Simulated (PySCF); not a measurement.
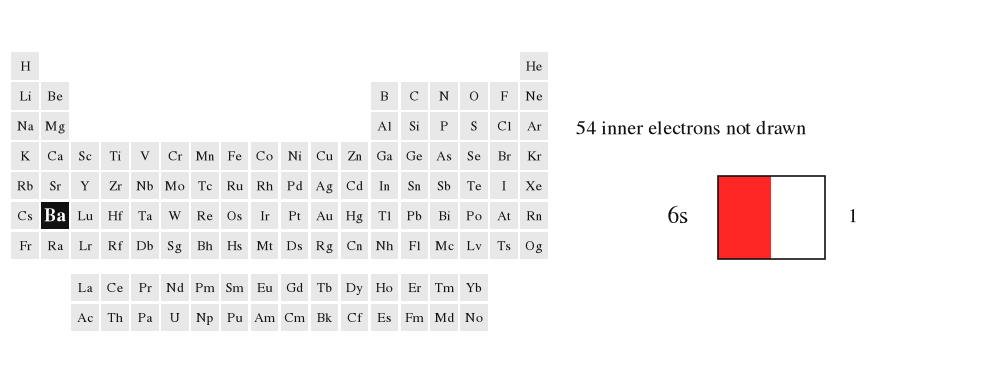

Left, the place of barium in the periodic table; right, the outer shells of the nominal configuration: a box for each of the 2l + 1 orbitals, shaded by the share of the shell that is filled, with the electron count at the right.

**Ba⁺: atomic calculation**

- system: Ba⁺, configuration 1s2 2s2 2p6 3s2 3p6 3d10 4s2 4p6 4d10 5s2 5p6 6s1, multiplicity 2.
- method: unrestricted MN15, Sapporo-DKH3-DZP-2012, spin-free X2C-1e, Gaussian nucleus (PySCF)

The input:
```python
from pyscf import gto, scf, dft, mp, cc
import basis_set_exchange as bse
mol = gto.M(atom="Ba 0 0 0", charge=1, spin=1, symmetry="D2h",
            basis=gto.basis.parse(bse.get_basis("Sapporo-DKH3-DZP-2012", elements=["Ba"], fmt="nwchem", header=False)),
            nucmod="G")
mf = dft.UKS(mol, xc="MN15").sfx2c1e()
mf.irrep_nelec = {'Ag': (10, 9), 'B1g': (2, 2), 'B2g': (2, 2), 'B3g': (2, 2), 'B1u': (4, 4), 'B2u': (4, 4), 'B3u': (4, 4)}
mf.kernel()
```

The script is an equivalent of what the driver set up; the driver started from orbitals of its own, so the log can be shorter than this script's would be, and it computed the properties (radii, ⟨L²⟩, response) afterwards. It also set what the script leaves out: ang = 14. It held the occupations shell by shell, which the script's counts by irreducible representation don't always enforce.

Launched within a batch (the task file carries these settings):
```bash
OMP_NUM_THREADS=1 python <driver script> TASK.json OUT
```

Output (extracts):
```
damping factor = 0
level_shift factor = 0
DIIS = <class 'pyscf.scf.diis.CDIIS'>
diis_start_cycle = 1
diis_space = 10
diis_damp = 0
SCF conv_tol = 1e-09
SCF conv_tol_grad = None
number electrons alpha = 28  beta = 27
XC functionals = MN15
    H. S. Yu, X. He, S. L. Li, and D. G. Truhlar.,  Chem. Sci. 7, 5032-5051 (2016)
    H. S. Yu, X. He, S. L. Li, and D. G. Truhlar.,  Chem. Sci. 7, 5032-5051 (2016)
cycle= 1 E= -8139.85417813377  delta_E= -0.0113  |g|= 0.0172  |ddm|= 0.607
cycle= 2 E= -8139.85435023223  delta_E= -0.000172  |g|= 0.0071  |ddm|= 0.0701
cycle= 3 E= -8139.85436826953  delta_E= -1.8e-05  |g|= 0.000593  |ddm|= 0.0236
cycle= 4 E= -8139.85436889931  delta_E= -6.3e-07  |g|= 0.000109  |ddm|= 0.00687
cycle= 5 E= -8139.85436892805  delta_E= -2.87e-08  |g|= 1.65e-05  |ddm|= 0.00176
cycle= 6 E= -8139.85436892927  delta_E= -1.22e-09  |g|= 7.35e-07  |ddm|= 0.000592
cycle= 7 E= -8139.85436892927  delta_E= 1.82e-12  |g|= 4.88e-08  |ddm|= 2.31e-05
converged SCF energy = -8139.85436892927  <S^2> = 0.75040642  2S+1 = 2.0004064
```

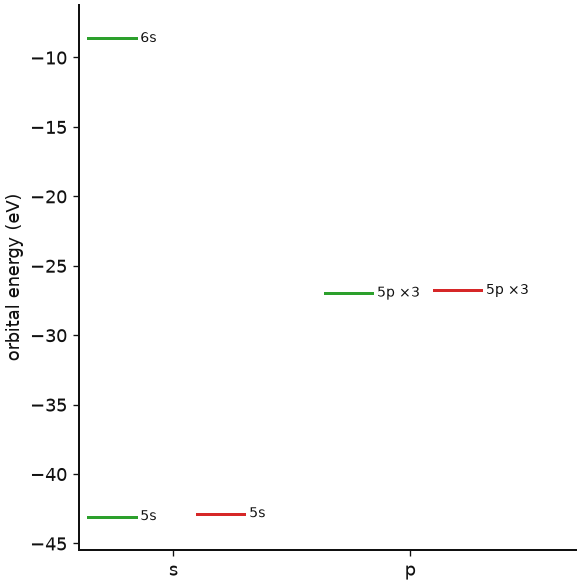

Orbital energies of the mean field, from the top down to −43.1 eV, by angular momentum, α spin at the left of each column and β at the right; ×n counts the orbitals under one label. The highest filled orbital is 6s α at −8.63 eV, the lowest empty one s β at −5.19 eV.

What the run reported:

- outcome: converged
- total energy: −8139.8544 hartree
- ⟨S²⟩: 0.750
- SCF iterations: 7
- hardware: 1 thread of Arm Neoverse N1, 15 GiB of memory available, shared host

What is odd here:

One thing in this input was made odd on purpose: angular grid far too coarse. The program ran to the end. The state is spherical (⟨L²⟩ = 0), so a coarse angular grid should matter little or not at all here.

Run time: the PySCF run behind this needed 0.23 s (wall time) on one thread of Arm Neoverse N1. The machine was shared, so the time is rough. Work shared with other runs, such as the integrals, isn't counted.
